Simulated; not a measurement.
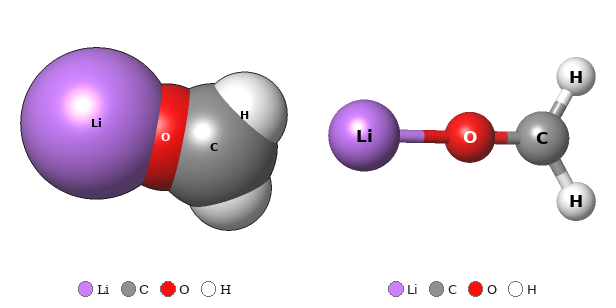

Simulated data, not a measurement (program: the program).

Two views of one molecule.

State: charge +1, singlet.

Description:

Formula CH₂LiO⁺. This geometry has C2v symmetry. All atoms lie on one plane. Coordination: 1 C trigonal planar; 1 O linear.

Run time: the run behind this (5 atoms in its input) needed 4.2 s of wall time on 2 threads of Arm Neoverse V1. The host was shared, and the program was a development build.
